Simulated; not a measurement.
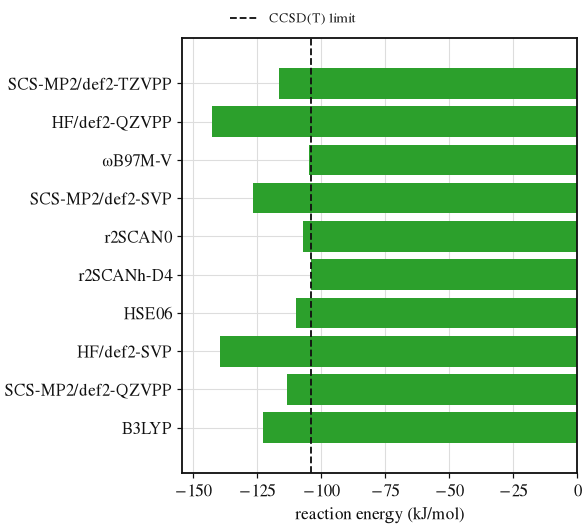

Electronic reaction energy of CH₅AlBF (FC[BH][AlH2]) + HF (F) → AlBH₃F (F[BH][AlH2]) + CH₃F (CF) (SMILES in brackets) at several levels (functionals in def2-TZVPP unless a basis is named), isolated molecules at PBE0-D4 triple-zeta geometries, minima by their frequencies, no zero-point or thermal terms. The line is frozen-core CCSD(T) at the basis limit (MP2 extrapolated from triple and quadruple zeta, plus CCSD(T) less MP2 in a smaller set). No dispersion term is added to r2SCAN0, HSE06 and B3LYP. The distance of SCS-MP2/def2-TZVPP, SCS-MP2/def2-SVP, HF/def2-SVP and SCS-MP2/def2-QZVPP to the limit includes basis error. The limit lies 5.6 kJ/mol from CCSD(T)/def2-TZVPP, so the line itself is uncertain by a part of that.

**What range do the values span, the line included?**

From −142.8 kJ/mol (HF/def2-QZVPP) to −104.0 kJ/mol (r2SCANh-D4).

**Give the values.**

```tsv
level	kJ/mol	less CCSD(T) limit
SCS-MP2/def2-TZVPP	−116.5	−12.4
HF/def2-QZVPP	−142.8	−38.6
ωB97M-V	−104.7	−0.5
SCS-MP2/def2-SVP	−126.6	−22.4
r2SCAN0	−107.3	−3.1
r2SCANh-D4	−104.0	0.2
HSE06	−109.8	−5.6
HF/def2-SVP	−139.4	−35.2
SCS-MP2/def2-QZVPP	−113.5	−9.3
B3LYP	−122.8	−18.7
CCSD(T) limit	−104.2	0.0
```

Note: one conformer of each flexible molecule.
